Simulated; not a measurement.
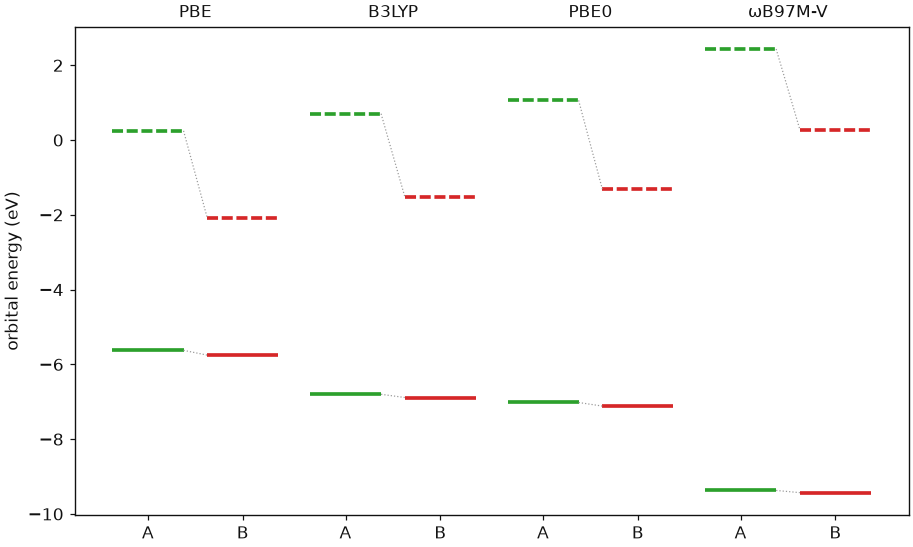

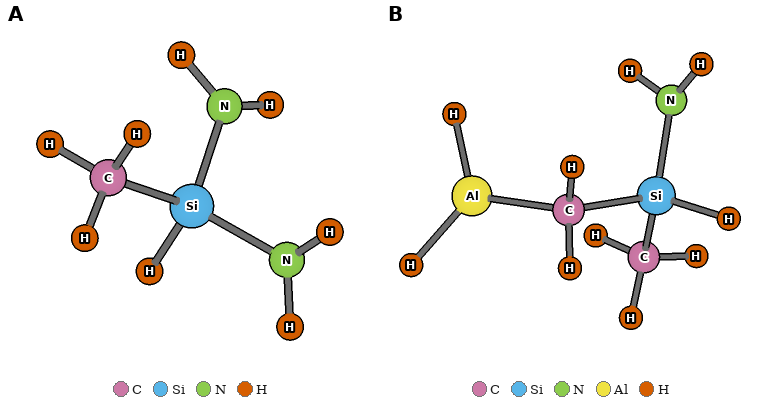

One change: A, CH₈N₂Si (SMILES C[SiH](N)N), becomes B, C₂H₁₀AlNSi (SMILES C[Si@@H](N)[CH2][AlH2]). NH₂ on Si is replaced by CH₄Al (bound through C). HOMO (solid) and LUMO (dashed) computed in def2-TZVPP at PBE0-D4/def2-TZVP geometries, both minima by their frequencies, gas phase. Empty levels above zero depend strongly on the basis.

**What does the change do to HOMO and LUMO?**

PBE: the HOMO falls by 0.13 eV, the LUMO falls by 2.33 eV, and the separation goes from 5.87 to 3.67 eV. B3LYP: the HOMO falls by 0.09 eV, the LUMO falls by 2.22 eV, and the separation goes from 7.50 to 5.37 eV. PBE0: the HOMO falls by 0.10 eV, the LUMO falls by 2.37 eV, and the separation goes from 8.08 to 5.80 eV. ωB97M-V: the HOMO falls by 0.06 eV, the LUMO falls by 2.15 eV, and the separation goes from 11.81 to 9.71 eV.

**Do the functionals agree on the effect?**

They agree on the direction for both levels; the HOMO shift lies between −0.13 and −0.06 eV and the LUMO shift between −2.37 and −2.15 eV, while the separations themselves differ by up to 6.0 eV between functionals.

Known limits of this run: one conformer of each flexible molecule.
